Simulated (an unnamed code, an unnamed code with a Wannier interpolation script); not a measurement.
# From a coarse GW mesh to bands everywhere: SiO2 (P4_32_12)

G0W0 gives levels on a mesh alone; what do the bands of SiO2 (P4_32_12) look like between the points?

Program: the unnamed code. Level of theory: LDA, Wannier functions and G0W0, plane waves, PAW. Results are calculated unless marked as measured.

## (1) The starting structure

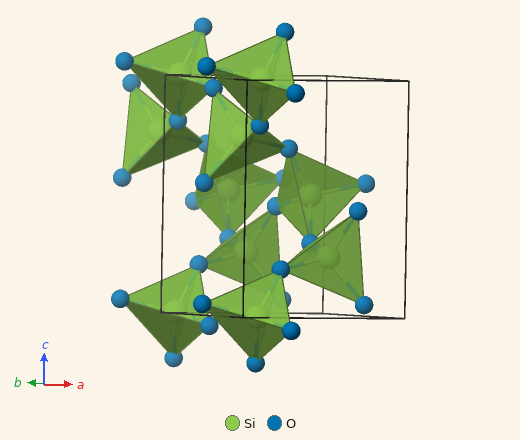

The starting structure, seen slightly off an axis (silicon green, oxygen blue). 1×2×1 cells are drawn. Some periodic images of atoms are drawn too.

The cell and positions come from the Crystallography Open Database and are kept as given unless a step says otherwise. The default PAW set here is soft_2. Its files were made with PBE.

## (2) LDA bands

Levels along a band path, at the cheap level, show where the edges lie and whether the meshes to come will hold them.

This step: DFT, LDA, plane waves, PAW.

Contents of input.yaml:

```yaml
crystal:
  lattice:
    - [4.9329, 0.0, 0.0]
    - [0.0, 4.9329, 0.0]
    - [0.0, 0.0, 6.4645]
  atoms:
    - { symbol: Si, position: [0.817705, 0.817705, 0.5] }
    - { symbol: Si, position: [0.682295, 0.317705, 0.25] }
    - { symbol: Si, position: [0.182295, 0.182295, 0.0] }
    - { symbol: Si, position: [0.317705, 0.682295, 0.75] }
    - { symbol: O, position: [0.26834, 0.36457, 0.80193] }
    - { symbol: O, position: [0.13543, 0.76834, 0.55193] }
    - { symbol: O, position: [0.73166, 0.63543, 0.30193] }
    - { symbol: O, position: [0.86457, 0.23166, 0.05193] }
    - { symbol: O, position: [0.76834, 0.13543, 0.44807] }
    - { symbol: O, position: [0.63543, 0.73166, 0.69807] }
    - { symbol: O, position: [0.23166, 0.86457, 0.94807] }
    - { symbol: O, position: [0.36457, 0.26834, 0.19807] }
kpoints:
  mp_grid: { grid: [4, 4, 2] }
  band_path:
    path:
      - [[0.0, 0.0, 0.0], [0.0, 0.5, 0.0], [0.5, 0.5, 0.0], [0.0, 0.0, 0.0], [0.0, 0.0, 0.5], [0.0, 0.5, 0.5], [0.5, 0.5, 0.5], [0.0, 0.0, 0.5]]
      - [[0.0, 0.5, 0.0], [0.0, 0.5, 0.5]]
      - [[0.5, 0.5, 0.0], [0.5, 0.5, 0.5]]
    npoints: 10
hamiltonian:
  xc: lda
scf:
  occupations: { method: fermi_dirac, width: 0.02 }
  n_extra_bands: 83
output:
  eigenvalues: true
  fatbands: true
  write_density: true
  write_potential: true
  elf: true
  volumetric_format: npy
```

On the command line:

```console
$ dft run input.yaml --threads 3 --pin off --max-ram 92160MiB --backend cuda --events-out ev --progress --plain --runs-dir out --devices 1 --max-vram 13GiB  # rebuilt from the run's record
```

Numbers of over 12 decimals in the logs are rounded to 6 here.

Output:

```text
scf.n_extra_bands = 83 over 32 filled bands (N_el = 64.0): the run solves 115 bands
GPUs: using 1 of 1 available (devices: 1).
Engine: dft, x86_64-unknown-linux-gnu
Pseudopotentials: kind: paw
Pseudopotential: Si, paw, valence charge 4, recommended cutoff 420 eV (normal), Si.paw
Pseudopotential: O, paw, valence charge 6, recommended cutoff 420 eV (normal), O.paw
Functional definition: SPW92
  exchange = slater_x
  correlation = pw_c
device memory: the entry about to start is reckoned to put 5.8 GiB on a device that reports 31.0 GiB free (of which the cap on the GPU budget leaves the run 13.0 GiB)
GPU FFT provider: cuFFT
GPU libraries: cuBLAS 13.8.2, cuFFT 12.4.0, cuSOLVER 12.3.4
Crystal: 12 atoms, lattice volume = 157.304 Å³
Basis set: ecut = 420 eV, 3097 PW (Γ)
Bands: 115, of which v1, the nominal top of the filled ones, is band 32 counted from 1 (31 counted from 0)
Symmetry: 8 space group operations
Space group: P43212 (ITA 96), of the structure as read, at distance tolerance 5.4e-5 Å
k-points: 12 of 32
Non-local potential: Si, projectors of the file, l = 0: 2, l = 1: 2, l = 2: 2
Non-local potential: O, projectors of the file, l = 0: 2, l = 1: 2, l = 2: 1
PAW form: soft (Blöchl's): semilocal exchange-correlation on the pseudo side does not see the compensation charge
PAW frozen core: Si, regenerated for the run's functional, and the local potential with it (the file was generated under x = pbe(κ = 0.804, μ = 0.219515), c = pbe(β = 0.066725))
PAW frozen core: O, regenerated for the run's functional, and the local potential with it (the file was generated under x = pbe(κ = 0.804, μ = 0.219515), c = pbe(β = 0.066725))
PAW one-centre angular grid: Si, 110 points (default); XC on 64 Gauss nodes
PAW one-centre angular grid: O, 110 points (default); XC on 64 Gauss nodes
Initial density: superposition of atomic densities (neutral atoms: chi_scale 0, normalization atom), corrected by the library's trained network
Initial wavefunctions: pseudopotential atomic-orbital guess
GPU buffer pool allocated for 58320 grid points (all kernels)
GPU transforms: local potential and band sums: pruned to the plane-wave sphere, on 36×36×45
Functional: x = slater, c = lda
SCF iter   1: F=—  HF=-6890.699417 eV  |F-HF|=—  |Δ(HF+E_count)|=         —  Δρ=1.29e-2  dr2=2.34e-1  ethr=1.77e-3  ⟨swp⟩=5.5  Hψ=6815  notcnv=0  defer=700
preconditioner: auto → Resta (q_TF=auto, 2.349 Å⁻¹)  ε∞=1.7  [insulator: Δε(μ)=5.318 eV  Ē_g=28.670 eV  σ=0.020 eV  W_gap=1.00  n_scr=36 (ndim 8)  ℏωp=23.7 eV  f_vac=0.153  D(μ)=0.00/eV (n_scr^D=0)  ε∞_Penn≈1.7]
SCF iter   2: F=—  HF=-6890.633750 eV  |F-HF|=—  |Δ(HF+E_count)|=   6.57e-2  Δρ=4.29e-3  dr2=9.45e-3  ethr=3.65e-4  ⟨swp⟩=2.2  Hψ=1711  notcnv=0  defer=924
SCF iter   3: F=—  HF=-6890.630568 eV  |F-HF|=—  |Δ(HF+E_count)|=   3.18e-3  Δρ=1.53e-3  dr2=1.79e-3  ethr=1.48e-5  ⟨swp⟩=2.0  Hψ=816  notcnv=0  defer=924
SCF iter   4: F=—  HF=-6890.629994 eV  |F-HF|=—  |Δ(HF+E_count)|=   5.75e-4  Δρ=2.05e-4  dr2=4.71e-5  ethr=2.80e-6  ⟨swp⟩=1.6  Hψ=636  notcnv=0  defer=924
SCF iter   5: F=—  HF=-6890.630024 eV  |F-HF|=—  |Δ(HF+E_count)|=   3.04e-5  Δρ=2.11e-5  dr2=5.93e-7  ethr=7.36e-8  ⟨swp⟩=2.2  Hψ=752  notcnv=0  defer=924
SCF iter   6: F=-6890.630024 eV  HF=-6890.630024 eV  |F-HF|=1.64e-9  |Δ(HF+E_count)|=   1.91e-7  Δρ=3.86e-6  dr2=1.65e-8  ethr=1.56e-10  ⟨swp⟩=11.4  Hψ=9739  notcnv=0
SCF 1 converged in 6 iterations: F = -6890.630024 eV  dr2 = 1.65e-8
[...]
device memory: the entry about to start is reckoned to put 4.7 GiB on a device that reports 31.2 GiB free (of which the cap on the GPU budget leaves the run 13.0 GiB)
NSCF: frozen V_eff on 93 k-points
SCF converged after 6 iterations
Free energy (F): -6890.630024 eV
Harris-Foulkes:  -6890.630024 eV  (|F-HF|=1.64e-9)
Internal energy: -6890.630024 eV  (E = F + TS)
E sigma→0 (E₀):  -6890.630024 eV
Fermi energy:    4.630334 eV
--- Per-component energies (eV) ---
  E_band       = -317.844727
  E_kinetic    = 1598.190166
  E_local      = -4085.024467  (includes V_loc(G=0)·N_el)
  E_nonlocal   = 501.026756
  E_hartree    = 1461.911547
  E_xc         = -802.518622
  E_vxc        = -939.102693  (∫ρ·V_xc dr)
  E_paw        = -3131.036737  (= ΣΔE_a)
  E_vpaw       = -316.773961  (= ΣTr[D̂ρ^β])
  E_aug_tail   = 0.021183  (compensation charges beyond the density's cutoff)
  E_ewald      = -2434.312545
  E_core_change = 1.112695  (= ΣΔE_core)
  E_smearing   = -0.000000  (= −TS)
  E_closure    = 0.000000  (closes the sum)
  Σ components = -6890.630024   (vs F -6890.630024, Δ=0.00e0)
--- Band table (eV; the first three rows and the last of 12) ---
  k-point 0: bands = [... 28 lower, 1.0471, 1.4211, 1.4211, 1.8927, 7.3679, 10.4031, 10.4031, 11.0248, ... 79 higher]
  k-point 1: bands = [... 28 lower, 1.1630, 1.1630, 1.4725, 1.4725, 8.7739, 8.7739, 10.8006, 10.8006, ... 79 higher]
  k-point 2: bands = [... 28 lower, 0.9461, 1.3317, 1.3540, 1.7227, 8.0547, 10.5501, 10.5506, 10.7933, ... 79 higher]
  k-point 11: bands = [... 28 lower, 1.3866, 1.3866, 1.3866, 1.3866, 10.6977, 10.6977, 10.6977, 10.6977, ... 79 higher]
```

The job ended after 19 s (1 × NVIDIA H100 80GB HBM3 (shared by 6 runs) with 3 threads of AMD EPYC 7R13 (Zen 3), shared host; peak memory 1 GiB; 35 s of CPU time).

Numbers from this step:

```yaml
filled_bands: 32
gap: 5.475 eV
valence_top_at: Γ
conduction_bottom_at: Γ
least_direct_gap: 5.475 eV
```

The gap is direct, at Γ.

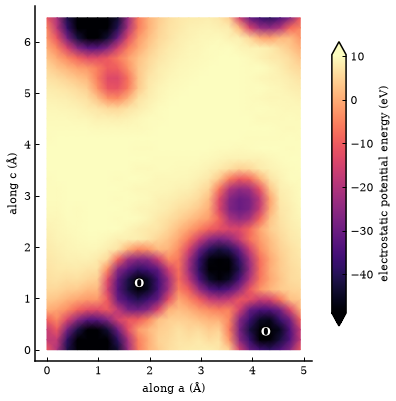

Electrostatic potential energy in the ac plane at fractional y = 0.232, with atoms of O within 0.2 Å of it. With pseudopotentials it is smooth inside the atoms' cores, unlike the true potential.

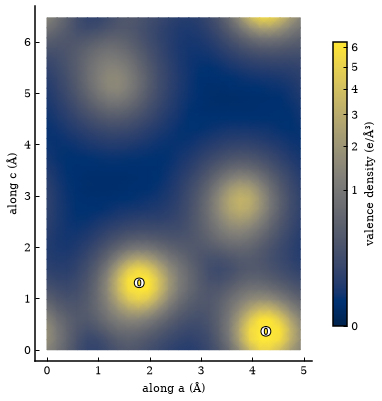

Valence density in the ac plane at fractional y = 0.232, with atoms of O within 0.2 Å of it. It is the smooth field of the valence electrons, not physical close to the nuclei. The colour scale is stretched toward low values.

## (3) Wannier functions (O:2p Si:3s Si:3p) on 8×8×4

Localised functions give a small Hamiltonian that interpolates between mesh points at no cost.

This step: maximally localised Wannier functions, LDA, plane waves, PAW.

input.yaml, the sections that differ from step 2:

```yaml
kpoints:
  mp_grid: { grid: [4, 4, 2] }
scf:
  occupations: { method: fixed }
  n_extra_bands: 83
output:
  wannier:
    kmesh: [8, 8, 4]
    projections:
      - { species: O, l: p, shell: 2 }
      - { species: Si, l: s, shell: 3 }
      - { species: Si, l: p, shell: 3 }
    minimise: true
    write_hr: true
    seedname: w
    conv_tol: 1.0e-07
    max_iter: 4000
    disentanglement:
      window: [-1.66, 18.99]
      frozen_window: [-1.66, 10.37]
      conv_tol: 1.0e-08
# crystal, hamiltonian: as in step 2
```

Output:

```text
[...]
GPUs: using 1 of 1 available (devices: 1).
[...]
GPU FFT provider: cuFFT
GPU libraries: cuBLAS 13.8.2, cuFFT 12.4.0, cuSOLVER 12.3.4
Crystal: 12 atoms, lattice volume = 157.304 Å³
Basis set: ecut = 420 eV, 3097 PW (Γ)
Bands: 115, of which v1, the nominal top of the filled ones, is band 32 counted from 1 (31 counted from 0)
Symmetry: 8 space group operations
[...]
k-points: 12 of 32
[...]
GPU buffer pool allocated for 58320 grid points (all kernels)
[...]
SCF iter   1: F=—  HF=-6890.699676 eV  |F-HF|=—  |Δ(HF+E_count)|=         —  Δρ=1.29e-2  dr2=2.34e-1  ethr=1.77e-3  ⟨swp⟩=4.3  Hψ=5136  notcnv=0  defer=956
[...]
SCF iter   6: F=-6890.630024 eV  HF=-6890.630024 eV  |F-HF|=1.44e-9  |Δ(HF+E_count)|=   7.17e-8  Δρ=4.14e-6  dr2=1.76e-8  ethr=1.56e-10  ⟨swp⟩=13.3  Hψ=11320  notcnv=0
SCF 1 converged in 6 iterations: F = -6890.630024 eV  dr2 = 1.76e-8
[...]
NSCF: frozen V_eff on 12 k-points
the band table was solved once the SCF had ended and its energy, with any forces and stress, was formed, with the checks that follow a solve (5242 applications of the Hamiltonian). They found nothing against the state; the energy, forces and stress were not computed again (output.eigenvalues in the input reference)
[...]
the Wannier pass solved 48 of the 256 points of its mesh, and has the states at the others by symmetry: states obtained by the crystal's operations at points that were solved too leave a residual of 4.18e-13 eV (read by the count's bands and the next), within 6.67e-6 eV
SCF converged after 6 iterations
Free energy (F): -6890.630024 eV
[...]
Internal energy: -6890.630024 eV  (E = F + TS)
E sigma→0 (E₀):  -6890.630024 eV
Fermi energy:    1.892700 eV
[...]
--- Band table (eV; the first three rows and the last of 12) ---
  k-point 0: bands = [... 28 lower, 1.0471, 1.4211, 1.4211, 1.8927, 7.3680, 10.4031, 10.4031, 11.0248, ... 79 higher]
  k-point 1: bands = [... 28 lower, 1.1630, 1.1630, 1.4725, 1.4725, 8.7739, 8.7739, 10.8006, 10.8006, ... 79 higher]
  k-point 2: bands = [... 28 lower, 0.9461, 1.3317, 1.3540, 1.7227, 8.0547, 10.5501, 10.5506, 10.7933, ... 79 higher]
  k-point 11: bands = [... 28 lower, 1.3866, 1.3866, 1.3866, 1.3866, 10.6977, 10.6977, 10.6977, 10.6977, ... 79 higher]
Wannier search: line search 1 of at most 4000: gauge-dependent spread (as the search counts it) 216.3159343 Å², largest recent change 7.3e1 Å² and fall left 9.3e0 Å² against conv_tol 1.0e-7 Å², 0 stops escaped
```

Run time: 34 s. Hardware: 1 × NVIDIA H100 80GB HBM3 (shared by 6 runs) with 3 threads; peak memory 1.3 GiB.

Numbers from this step:

* gauge-invariant spread: 73.46 Å²
* diagonal spread: 0.2224 Å²
* off-diagonal spread: 13.30 Å²
* total spread: 86.98 Å²
* least projectability: 5.55e-8
* localisation steps: 51
* disentanglement steps: 396
* r.m.s. interpolation error: 8.57e-4 eV
* r.m.s. error near the gap: 0.001035 eV

Near the gap the model misses directly solved bands by 1.0 meV r.m.s. and by 14 meV at most in the window tested. This tests the starting bands, not the corrections carried with them.

Wannier functions, by row:

```
function  x (Å)  y (Å)   z (Å)  spread (Å²)  nearest atom  distance (Å)
       1  1.291  1.818   5.186        0.958            O5         0.038
       2  1.341  1.828   5.216        1.026            O5         0.047
       3   0.39  1.965   3.844        5.043            O5         1.642
       4  0.648  3.758   3.569        0.959            O6         0.038
       5  0.501  2.857   2.228        5.043            O6         1.642
       6  0.638  3.806   3.601        1.025            O6         0.047
       7  3.642  3.115   1.954        0.958            O7         0.038
       8  3.592  3.105   1.984        1.026            O7         0.047
       9  4.543  2.968   0.612        5.043            O7         1.642
      10  4.285  1.175   0.337        0.959            O8         0.038
      11  4.432  2.076  -1.004        5.043            O8         1.642
      12  4.294  1.126   0.369        1.025            O8         0.047
      13  3.758  0.648   2.895         0.96            O9         0.038
      14  3.806  0.638   2.863        1.024            O9         0.047
      15  2.857  0.501   4.237        5.043            O9         1.642
      16  3.115  3.641   4.512         0.96           O10         0.038
      17  2.968  4.543   5.853        5.043           O10         1.642
      18  3.105  3.593    4.48        1.024           O10         0.047
      19  1.175  4.285   6.127        0.959           O11         0.038
      20  1.126  4.294   6.096        1.025           O11         0.047
      21  2.076  4.432   7.469        5.043           O11         1.642
      22  1.818  1.291   1.278        0.958           O12         0.038
      23  1.965   0.39    2.62        5.043           O12         1.642
      24  1.828  1.341   1.248        1.026           O12         0.047
      25   4.27  4.586   3.924        1.923           Si1         0.916
      26  2.813  1.803   2.307        1.923           Si2         0.916
      27  0.347  0.663  -0.691        1.923           Si3         0.916
      28  2.119   3.13    5.54        1.923           Si4         0.916
      29  4.586   4.27   2.541        1.923           Si1         0.916
      30  3.154  4.135   3.001        1.923           Si1         0.915
      31  4.135  3.154   3.464        1.923           Si1         0.915
      32   3.13  2.119   0.925        1.923           Si2         0.916
      33  4.245  1.669   1.848        1.923           Si2         0.915
      34  3.264  0.688   1.385        1.923           Si2         0.915
      35  0.663  0.347   0.691        1.923           Si3         0.916
      36  1.779  0.798  -0.232        1.923           Si3         0.915
      37  0.798  1.779   0.232        1.923           Si3         0.915
      38  1.803  2.813   4.157        1.923           Si4         0.916
      39  0.688  3.264    5.08        1.923           Si4         0.915
      40  1.669  4.245   4.617        1.923           Si4         0.915
```

Frozen up to 8.48 eV; above it the model need not follow the bands. Electronic bands along the path, in eV, zero at the valence-band top:

```
    point  band 29  band 30  band 31  band 32  band 33  band 34  band 35  band 36
        Γ    -0.85    -0.47    -0.47     0.00     5.48     8.51     8.51     9.15
        X    -0.73    -0.73    -0.54    -0.54     7.59     7.59     8.87     8.87
        M    -0.59    -0.59    -0.50    -0.50     8.34     8.34     8.44     8.44
        Γ    -0.85    -0.47    -0.47     0.00     5.48     8.51     8.51     9.15
        Z    -0.73    -0.73    -0.42    -0.42     6.88     6.88     8.91     8.91
        R    -0.91    -0.91    -0.23    -0.23     7.94     7.94     8.92     8.92
        A    -0.51    -0.51    -0.51    -0.51     8.81     8.81     8.81     8.81
        Z    -0.73    -0.73    -0.42    -0.42     6.88     6.88     8.91     8.91
jump to X    -0.73    -0.73    -0.54    -0.54     7.59     7.59     8.87     8.87
        R    -0.91    -0.91    -0.23    -0.23     7.94     7.94     8.92     8.92
jump to M    -0.59    -0.59    -0.50    -0.50     8.34     8.34     8.44     8.44
        A    -0.51    -0.51    -0.51    -0.51     8.81     8.81     8.81     8.81
```

The same for Kohn-Sham, solved directly:

```
point  band 29  band 30  band 31  band 32  band 33  band 34  band 35  band 36
    Γ    -0.85    -0.47    -0.47     0.00     5.48     8.51     8.51     9.13
    X    -0.73    -0.73    -0.54    -0.54     7.59     7.59     8.87     8.87
    M    -0.59    -0.59    -0.50    -0.50     8.34     8.34     8.44     8.44
    Γ    -0.85    -0.47    -0.47     0.00     5.48     8.51     8.51     9.13
    Z    -0.73    -0.73    -0.42    -0.42     6.88     6.88     8.91     8.91
    R    -0.91    -0.91    -0.23    -0.23     7.94     7.94     8.92     8.92
    A    -0.51    -0.51    -0.51    -0.51     8.80     8.80     8.80     8.80
    Z    -0.73    -0.73    -0.42    -0.42     6.88     6.88     8.91     8.91
    X    -0.73    -0.73    -0.54    -0.54     7.59     7.59     8.87     8.87
    R    -0.91    -0.91    -0.23    -0.23     7.94     7.94     8.92     8.92
    M    -0.59    -0.59    -0.50    -0.50     8.34     8.34     8.44     8.44
    A    -0.51    -0.51    -0.51    -0.51     8.80     8.80     8.80     8.80
```

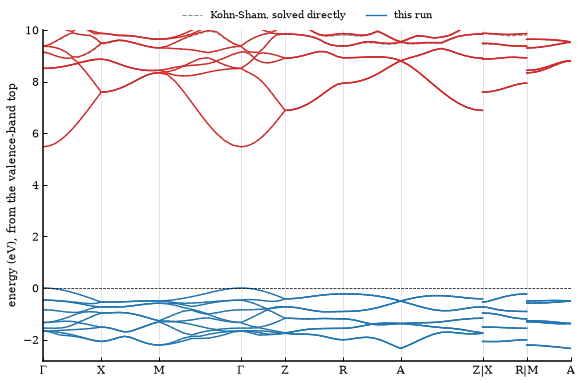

Electronic bands along the path; lines of filled and empty bands in two colours; dashed: Kohn-Sham, solved directly.

[end of part 1 of 2]

[Paths, hosts, dates, memory and timing lines, banners, echoed tables and standing remarks are left out of the program output.]

[Logs are printed without paths, hosts, clocks, repeated set-up lines and the standing remarks that a program may print on its own settings, such as how far it seeks lower states.]

[Runs of the session that timed out or met a known fault of the program may be left out.]

[Hosts, paths, dates, database ids (printed as entryN), source tags and the programs' standing remarks are cut or masked in the printed files.]
